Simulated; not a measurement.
# Calculations on Ge₂H₅F

## 1. Relaxation

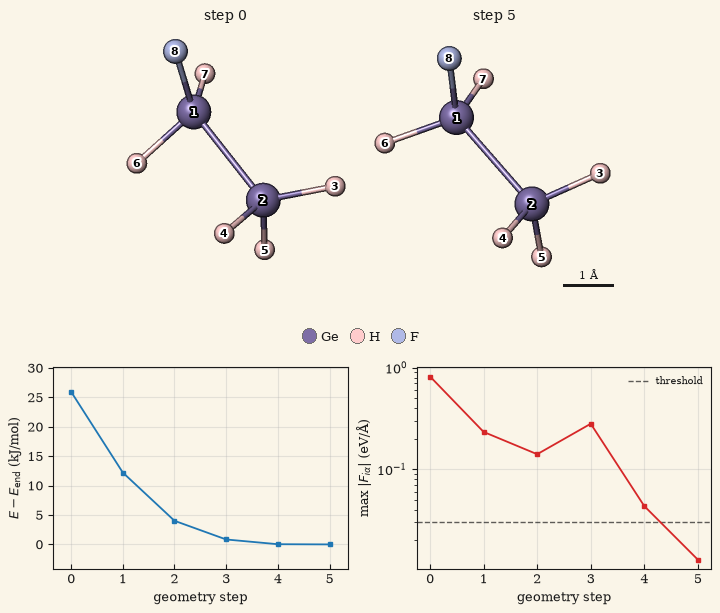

First and last geometry of a relaxation of Ge₂H₅F, with the history of the run. A ball-and-stick model, seen from a free direction.

The run was meant to prepare an end point of a later path (reaction) calculation, from a guessed geometry; whether the relaxed structure still is that end point isn't judged here.

Level of theory: RKS PBE/def2-SVP.

Input file:
```yaml
crystal:
  periodic: [false, false, false]
  atoms:
    - { symbol: Ge, position_ang: [0.260214, 0.079145, 0.050753] }
    - { symbol: Ge, position_ang: [1.045333, -0.037244, 2.309338] }
    - { symbol: H, position_ang: [0.066419, -0.312762, 3.475505] }
    - { symbol: H, position_ang: [2.149136, -1.124517, 2.31439] }
    - { symbol: H, position_ang: [1.733467, 1.338439, 2.523296] }
    - { symbol: H, position_ang: [1.740931, 0.179657, -0.374953] }
    - { symbol: H, position_ang: [-0.638053, 1.204976, -0.507286] }
    - { symbol: F, position_ang: [-0.421247, -1.433794, -0.548543] }
basis:
  gaussian: { orbitals: def2-SVP }
hamiltonian:
  xc: pbe
relax:
  f_tol: 0.03
  max_steps: 50
```

Command:
```bash
dft run input.yaml --threads 2 --pin off --max-ram 3072MiB --backend cpu --events-out ev --progress --plain --runs-dir out
```

Q: Read the history and describe the run.

A: It converged. H6 moves most after the best rigid fit: 0.63 Å. By element the largest moves are H 0.63 Å, F 0.19 Å, Ge 0.17 Å. Among the contacts that change: Ge1–Ge2 2.394 → 2.440 Å, Ge1–H6 1.544 → 1.555 Å, Ge1–F8 1.764 → 1.771 Å. Among the angles between lasting bonds that change: Ge2–Ge1–H6 87.1° → 113.5°, Ge2–Ge1–H7 124.5° → 113.5°, Ge1–Ge2–H3 120.8° → 110.1°. Over 5 geometry steps the energy falls by 26.0 kJ/mol. The largest force component goes from 0.82 to 0.013 eV/Å. Cost: 4.9 s on 2 threads of Intel(R) Xeon(R) 6975P-C (Granite Rapids) (shared host), peak memory 0.16 GiB.

```
step  E − E(0), kJ/mol  largest force component, eV/Å
   0              0.00                         0.8200
   1            -13.74                         0.2335
   2            -21.94                         0.1409
   3            -25.12                         0.2810
   4            -25.93                         0.0435
   5            -25.96                         0.0129
```

## 2. Relaxation

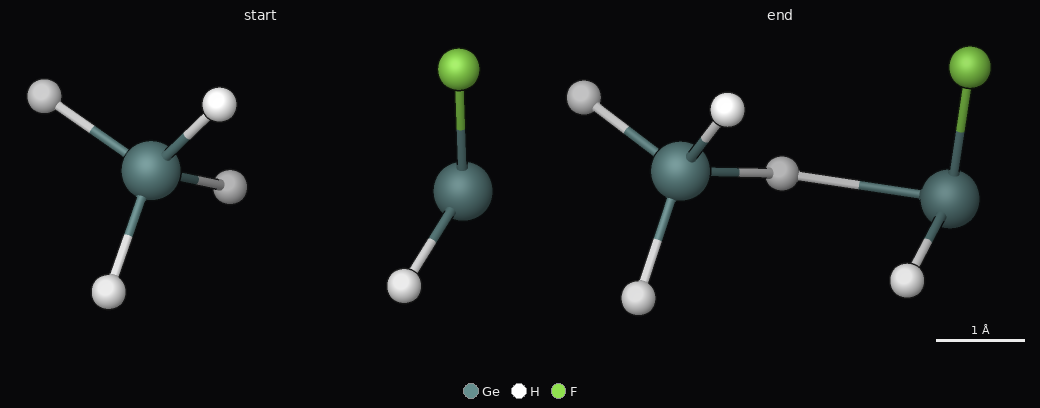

The structure of Ge₂H₅F before (left) and after (right) a relaxation, at one scale.

Style: ball-and-stick. Shown face on.

The run was meant to prepare an end point of a later path (reaction) calculation, from a guessed geometry; whether the relaxed structure still is that end point isn't judged here.

Level of theory: RKS PBE/def2-SVP.

Input file:
```yaml
crystal:
  periodic: [false, false, false]
  atoms:
    - { symbol: Ge, position_ang: [-0.161641, -0.012403, -1.064382] }
    - { symbol: Ge, position_ang: [1.524034, -0.006635, 2.119064] }
    - { symbol: H, position_ang: [0.124651, -0.645186, 2.240011] }
    - { symbol: H, position_ang: [2.55127, -0.84668, 2.914928] }
    - { symbol: H, position_ang: [1.523313, 1.449224, 2.641008] }
    - { symbol: H, position_ang: [1.990406, -0.025206, 0.636325] }
    - { symbol: H, position_ang: [-0.492167, 1.220993, -0.043739] }
    - { symbol: F, position_ang: [-1.123666, -1.240208, -0.200715] }
basis:
  gaussian: { orbitals: def2-SVP }
hamiltonian:
  xc: pbe
relax:
  f_tol: 0.03
  max_steps: 50
```

Launched with:
```bash
dft run input.yaml --threads 2 --pin off --max-ram 3072MiB --backend cpu --events-out ev --progress --plain --runs-dir out
```

### Describe what moved and what it gained.

The largest move after the best rigid fit is that of H6, 0.46 Å. By element the largest moves are H 0.46 Å, Ge 0.41 Å, F 0.32 Å. Some distances before and after: Ge1–H6 2.743 → 1.963 Å, Ge1–Ge2 3.602 → 3.185 Å, Ge2–H6 1.554 → 1.615 Å, Ge1–F8 1.783 → 1.789 Å. Bond angles that change, for instance: H4–Ge2–H6 106.6° → 101.6°, H3–Ge2–H5 111.3° → 113.6°, H3–Ge2–H4 109.7° → 111.9°. After 9 geometry steps the energy has fallen by 0.158 eV. The largest force component goes from 0.28 to 0.029 eV/Å. The forces were under the threshold at step 6 (counted from 0), but the run went on from there. The run took 7.5 s on 2 threads of Intel(R) Xeon(R) 6975P-C (Granite Rapids), on a shared host, peak memory 0.16 GiB.

Limits of the set-up: the start holds two separate molecules, 2.7 Å apart at their closest, whose relative position is a soft coordinate and is computed without a dispersion correction.

## 3. Path

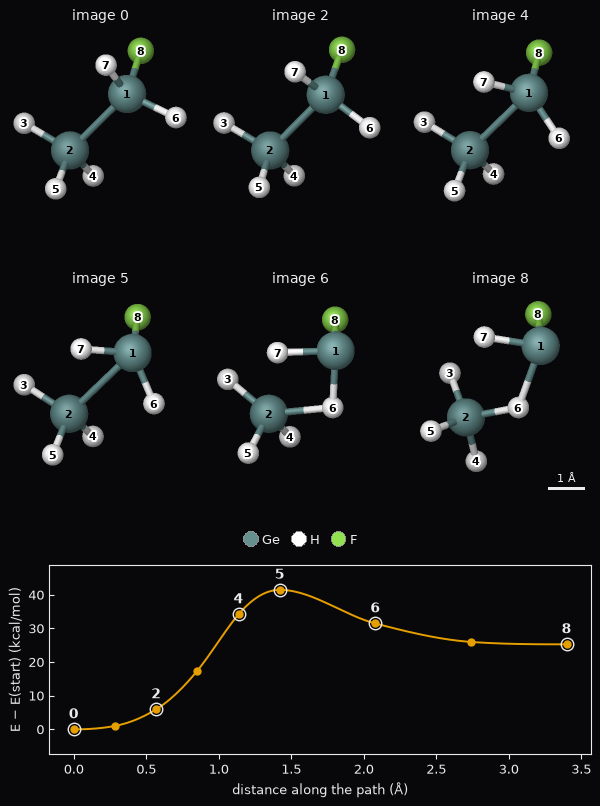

A search for the minimum-energy path of Ge₂H₅F by the nudged elastic band. Images are numbered from 0 (start) to 8 (end). The picture is a ball-and-stick view, seen from a free direction.

The calculation used RKS PBE/def2-SVP. Settings: 7 movable images; climbing image; force threshold 0.03 eV/Å; iteration limit 60; starting path through a guess of the saddle point.

Read off the barrier and say what moves.

The energy climbs by 41.5 kcal/mol to image 5 and then falls by 16.2 kcal/mol, so the end point sits at +25.3 kcal/mol. Breaking: Ge1–Ge2 (2.44 → 2.72 at the top → 3.19 Å). Forming: Ge2–H6 (3.37 → 2.55 at the top → 1.61 Å). The band converged in 24 iterations. The largest component of the band force went from 6.8 to 0.027 eV/Å. The climbing image converged on the top of the path. Its vibrational analysis gives one imaginary mode (714i cm⁻¹), as a transition state must have.
